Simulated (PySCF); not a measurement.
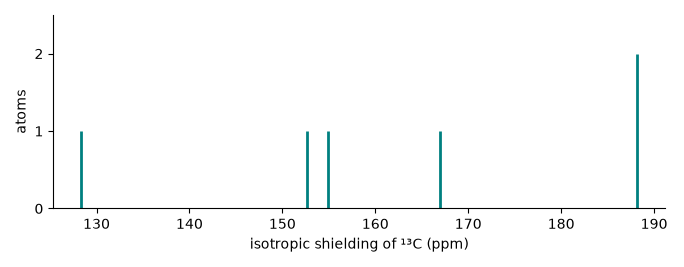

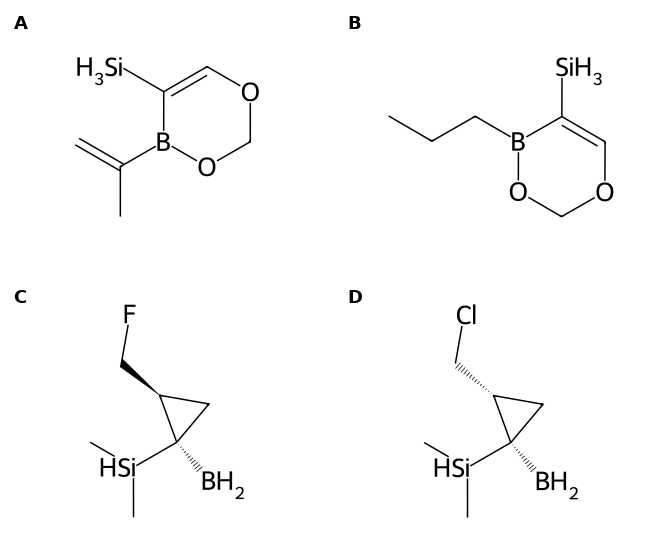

The sticks are computed shieldings of one of the molecules, for one fixed geometry (GFN2-xTB) with near-equal lines merged to their mean. Low shielding means a high chemical shift. Method: GIAO PBE0/pcSseg-1 NMR shielding, non-relativistic, gas phase (PySCF 2.14.0).

Match the spectrum to a structure.

D, `B[C@@]1([SiH](C)C)C[C@H]1CCl`. Its 6 C atoms give lines at 128.3, 152.6, 154.9, 167.0, 188.2 (2 atoms) ppm.

The geometry is semi-empirical. Around B, Si such bond lengths and angles can be off by a tenth of an ångström or more and by several degrees, and values that hang on the shape move with them.

Cost: 4 timed runs behind this (PBE0/pcSseg-1 NMR shielding; inputs of 21 to 23 atoms) needed 85 s to 2 min of wall time each, on one thread of Arm Neoverse N1. The hosts were shared with other jobs, which can slow a run.
